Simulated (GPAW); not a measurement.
# Molecular dynamics of GaH2

- system: GaH2, multiplicity 2, SMILES [GaH2]
- method: revPBE/sz(dzp), UKS, dispersion D3(0), scalar-relativistic datasets (GPAW 26.7.0)

The geometry comes from this level: GFN2-xTB.

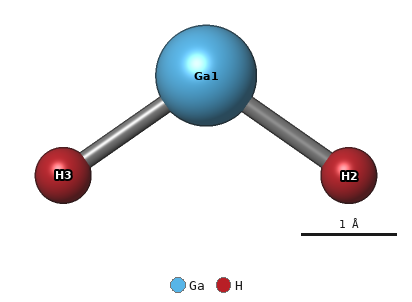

*The structure as given in the input (ball-and-stick view, seen on its broad side; atoms are numbered from 1 in the order of the input). Sticks mark near contacts.*

Bond lengths as drawn: Ga–H 1.83 to 1.84 Å.

## Input file (run.py)
```python
import numpy as np
from ase import Atoms, units
from ase.calculators.mixing import SumCalculator
from ase.md.velocitydistribution import MaxwellBoltzmannDistribution, Stationary, ZeroRotation
from ase.md.verlet import VelocityVerlet
from dftd3.ase import DFTD3
from gpaw import GPAW

system = Atoms(['Ga', 'H', 'H'],
    positions=[[ -0.545290,   0.319030,  -0.303200],
               [  0.808100,   1.175910,   0.588180],
               [ -0.262810,  -1.494950,  -0.284980]])
system.center(vacuum=4.5)
system.set_initial_magnetic_moments([1.0, 0.0, 0.0])

calculator = GPAW(mode='lcao',
                  basis='sz(dzp)',
                  h=0.2,
                  xc='revPBE',
                  occupations={'name': 'fermi-dirac', 'width': 0.01, 'fixmagmom': True},
                  mixer={'name': 'pulay', 'beta': 0.4, 'nmaxold': 3, 'weight': 20.0},
                  maxiter=60,
                  symmetry='off',
                  txt='run.txt')
system.calc = SumCalculator([DFTD3(method='revPBE', damping='d3zero'), calculator])

rng = np.random.default_rng(58)
MaxwellBoltzmannDistribution(system, temperature_K=800, rng=rng)
Stationary(system)
ZeroRotation(system)
dyn = VelocityVerlet(system, timestep=0.25 * units.fs, trajectory='md.traj', logfile='-')
dyn.run(20)
```

Launched with:
```bash
python3 -u run.py | tee run.out
```

## The program's output
```
DeprecationWarning: Use thermalize_momenta
Time[ps]      Etot[eV]     Epot[eV]     Ekin[eV]    T[K]
0.0000          -5.5328      -5.8124       0.2796   721.0
0.0003          -5.5327      -5.8188       0.2860   737.6
0.0005          -5.5328      -5.8237       0.2909   750.1
0.0007          -5.5328      -5.8265       0.2937   757.5
0.0010          -5.5328      -5.8270       0.2942   758.6
0.0013          -5.5329      -5.8250       0.2921   753.3
0.0015          -5.5330      -5.8206       0.2876   741.7
0.0018          -5.5330      -5.8135       0.2805   723.4
0.0020          -5.5330      -5.8037       0.2708   698.2
0.0022          -5.5330      -5.7912       0.2582   666.0
0.0025          -5.5330      -5.7760       0.2430   626.7
0.0028          -5.5329      -5.7583       0.2254   581.3
0.0030          -5.5330      -5.7388       0.2058   530.8
0.0032          -5.5329      -5.7175       0.1846   476.1
0.0035          -5.5329      -5.6953       0.1624   418.8
0.0037          -5.5328      -5.6728       0.1399   360.9
0.0040          -5.5328      -5.6507       0.1179   304.2
0.0043          -5.5327      -5.6299       0.0972   250.7
0.0045          -5.5327      -5.6112       0.0785   202.4
0.0047          -5.5326      -5.5952       0.0626   161.3
0.0050          -5.5326      -5.5827       0.0501   129.2
```

## Trajectory as extended XYZ (Å, eV, eV/Å), 21 frames, from step=0 to step=20
```
3
Properties=species:S:1:pos:R:3:forces:R:3 step=0 time_fs=0.0 energy=-5.81236 temperature=721.0
Ga    4.5000    6.3140    4.5000    0.5935  -0.3624   0.3251
H     5.8534    7.1709    5.3914   -0.4117  -0.1304  -0.2564
H     4.7825    4.5000    4.5182   -0.1776   0.4972  -0.0711
3
Properties=species:S:1:pos:R:3:forces:R:3 step=1 time_fs=0.2 energy=-5.81878 temperature=737.6
Ga    4.5001    6.3141    4.5001    0.5276  -0.4310   0.2794
H     5.8427    7.1588    5.3839   -0.3387  -0.0735  -0.2144
H     4.7863    4.5006    4.5206   -0.1858   0.5081  -0.0743
3
Properties=species:S:1:pos:R:3:forces:R:3 step=2 time_fs=0.5 energy=-5.82367 temperature=750.1
Ga    4.5002    6.3143    4.5001    0.4534  -0.5025   0.2284
H     5.8319    7.1467    5.3763   -0.2650  -0.0120  -0.1706
H     4.7901    4.5016    4.5230   -0.1937   0.5174  -0.0774
3
Properties=species:S:1:pos:R:3:forces:R:3 step=3 time_fs=0.8 energy=-5.82654 temperature=757.5
Ga    4.5003    6.3145    4.5002    0.3710  -0.5768   0.1723
H     5.8208    7.1346    5.3686   -0.1687   0.0624  -0.1000
H     4.7937    4.5028    4.5253   -0.2008   0.5252  -0.0801
3
Properties=species:S:1:pos:R:3:forces:R:3 step=4 time_fs=1.0 energy=-5.82699 temperature=758.6
Ga    4.5004    6.3146    4.5003    0.2803  -0.6537   0.1110
H     5.8097    7.1225    5.3609   -0.0573   0.1369  -0.0280
H     4.7972    4.5044    4.5275   -0.2082   0.5311  -0.0844
3
Properties=species:S:1:pos:R:3:forces:R:3 step=5 time_fs=1.2 energy=-5.82503 temperature=753.3
Ga    4.5005    6.3148    4.5004    0.1813  -0.7330   0.0444
H     5.7986    7.1105    5.3531    0.0470   0.2128   0.0410
H     4.8006    4.5063    4.5297   -0.2140   0.5358  -0.0898
3
Properties=species:S:1:pos:R:3:forces:R:3 step=6 time_fs=1.5 energy=-5.82057 temperature=741.7
Ga    4.5006    6.3149    4.5005    0.0739  -0.8146  -0.0275
H     5.7874    7.0986    5.3453    0.1483   0.2956   0.1124
H     4.8039    4.5085    4.5319   -0.2189   0.5380  -0.0941
3
Properties=species:S:1:pos:R:3:forces:R:3 step=7 time_fs=1.8 energy=-5.81350 temperature=723.4
Ga    4.5008    6.3150    4.5005   -0.0417  -0.8979  -0.1045
H     5.7764    7.0870    5.3377    0.2740   0.3803   0.1870
H     4.8070    4.5110    4.5339   -0.2239   0.5364  -0.0973
3
Properties=species:S:1:pos:R:3:forces:R:3 step=8 time_fs=2.0 energy=-5.80372 temperature=698.2
Ga    4.5009    6.3152    4.5006   -0.1646  -0.9824  -0.1860
H     5.7655    7.0755    5.3301    0.4072   0.4592   0.2761
H     4.8100    4.5139    4.5360   -0.2306   0.5302  -0.1026
3
Properties=species:S:1:pos:R:3:forces:R:3 step=9 time_fs=2.2 energy=-5.79122 temperature=666.0
Ga    4.5010    6.3153    4.5007   -0.2943  -1.0675  -0.2716
H     5.7549    7.0643    5.3227    0.5491   0.5550   0.3724
H     4.8129    4.5171    4.5380   -0.2379   0.5198  -0.1099
3
Properties=species:S:1:pos:R:3:forces:R:3 step=10 time_fs=2.5 energy=-5.77598 temperature=626.7
Ga    4.5011    6.3154    4.5008   -0.4295  -1.1519  -0.3605
H     5.7446    7.0534    5.3155    0.6925   0.6578   0.4682
H     4.8156    4.5205    4.5399   -0.2441   0.5061  -0.1163
3
Properties=species:S:1:pos:R:3:forces:R:3 step=11 time_fs=2.8 energy=-5.75835 temperature=581.3
Ga    4.5012    6.3155    4.5009   -0.5688  -1.2346  -0.4518
H     5.7347    7.0430    5.3086    0.8355   0.7419   0.5661
H     4.8182    4.5243    4.5417   -0.2519   0.4874  -0.1220
3
Properties=species:S:1:pos:R:3:forces:R:3 step=12 time_fs=3.0 energy=-5.73880 temperature=530.8
Ga    4.5013    6.3156    4.5009   -0.7104  -1.3145  -0.5443
H     5.7253    7.0330    5.3020    0.9774   0.8397   0.6727
H     4.8206    4.5284    4.5435   -0.2620   0.4662  -0.1265
3
Properties=species:S:1:pos:R:3:forces:R:3 step=13 time_fs=3.2 energy=-5.71755 temperature=476.1
Ga    4.5014    6.3156    4.5010   -0.8524  -1.3901  -0.6365
H     5.7165    7.0234    5.2959    1.1296   0.9402   0.7723
H     4.8229    4.5327    4.5451   -0.2718   0.4436  -0.1311
3
Properties=species:S:1:pos:R:3:forces:R:3 step=14 time_fs=3.5 energy=-5.69527 temperature=418.8
Ga    4.5015    6.3157    4.5010   -0.9921  -1.4600  -0.7268
H     5.7084    7.0145    5.2902    1.2755   1.0309   0.8625
H     4.8250    4.5374    4.5468   -0.2791   0.4192  -0.1363
3
Properties=species:S:1:pos:R:3:forces:R:3 step=15 time_fs=3.8 energy=-5.67276 temperature=360.9
Ga    4.5016    6.3158    4.5011   -1.1267  -1.5223  -0.8135
H     5.7010    7.0062    5.2850    1.4086   1.1188   0.9553
H     4.8269    4.5422    4.5483   -0.2834   0.3944  -0.1398
3
Properties=species:S:1:pos:R:3:forces:R:3 step=16 time_fs=4.0 energy=-5.65072 temperature=304.2
Ga    4.5016    6.3158    4.5011   -1.2534  -1.5752  -0.8946
H     5.6945    6.9985    5.2804    1.5331   1.2041   1.0386
H     4.8287    4.5473    4.5497   -0.2860   0.3669  -0.1410
3
Properties=species:S:1:pos:R:3:forces:R:3 step=17 time_fs=4.2 energy=-5.62995 temperature=250.7
Ga    4.5017    6.3158    4.5012   -1.3690  -1.6170  -0.9681
H     5.6889    6.9915    5.2764    1.6505   1.2823   1.1168
H     4.8303    4.5526    4.5511   -0.2878   0.3368  -0.1424
3
Properties=species:S:1:pos:R:3:forces:R:3 step=18 time_fs=4.5 energy=-5.61118 temperature=202.4
Ga    4.5017    6.3158    4.5012   -1.4708  -1.6460  -1.0322
H     5.6843    6.9854    5.2731    1.7565   1.3487   1.1864
H     4.8317    4.5582    4.5524   -0.2895   0.3008  -0.1457
3
Properties=species:S:1:pos:R:3:forces:R:3 step=19 time_fs=4.8 energy=-5.59520 temperature=161.3
Ga    4.5018    6.3158    4.5012   -1.5555  -1.6607  -1.0847
H     5.6807    6.9800    5.2704    1.8436   1.4014   1.2414
H     4.8329    4.5639    4.5536   -0.2918   0.2635  -0.1463
3
Properties=species:S:1:pos:R:3:forces:R:3 step=20 time_fs=5.0 energy=-5.58270 temperature=129.2
Ga    4.5018    6.3158    4.5012   -1.6211  -1.6597  -1.1244
H     5.6782    6.9755    5.2686    1.9093   1.4409   1.2836
H     4.8340    4.5697    4.5547   -0.2923   0.2199  -0.1455
```

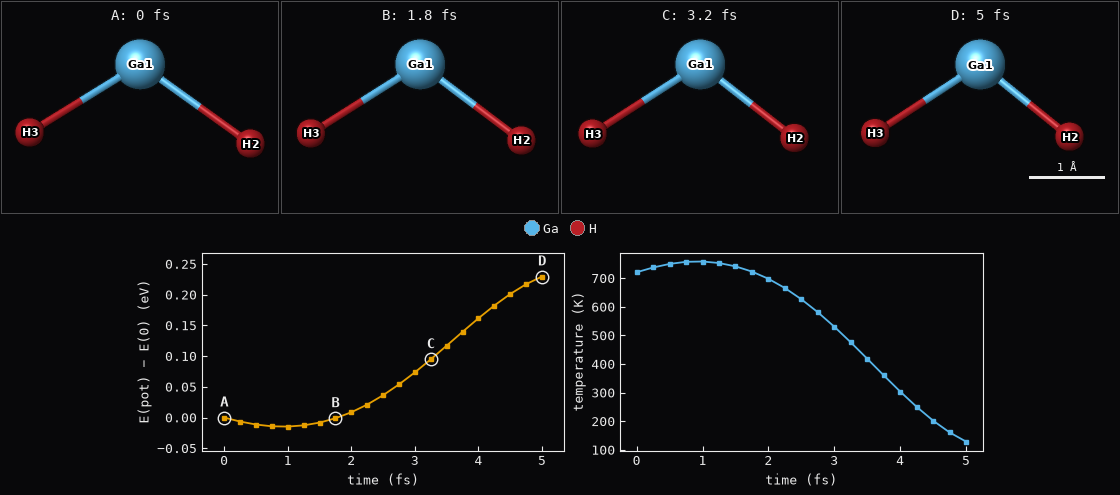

*Frames of the molecular dynamics (ball-and-stick, seen at a tilt) above the curves, on which the letters mark them.*

The trajectory kept here has 21 frames over 5 fs. The temperature starts at 721 K, ranges from 129 to 759 K and averages 367 K over the second half. The potential energy ends 0.230 eV above its first value. After an unweighted best fit of the last frame on the first, the root-mean-square displacement is 0.16 Å.

## Results in brief

```json
{"quantity": "outcome", "value": "finished"}
{"quantity": "mean temperature over the second half", "value": "367 K"}
{"quantity": "trajectory", "value": "21 frames kept, 5 fs"}
{"quantity": "basis functions (step not recorded)", "value": "6"}
{"quantity": "hardware", "value": "1 thread of Intel Xeon @ 2.60GHz (Ice Lake), 24 GiB of memory available, shared host"}
{"quantity": "wall time", "value": "1.7 min"}
{"quantity": "peak memory", "value": "0.39 GiB"}
```

## Remarks

Settings noted for this run: mixer set to pulay; beta set to 0.4; nmaxold set to 3; weight set to 20.0. So short a trajectory is not equilibrated.
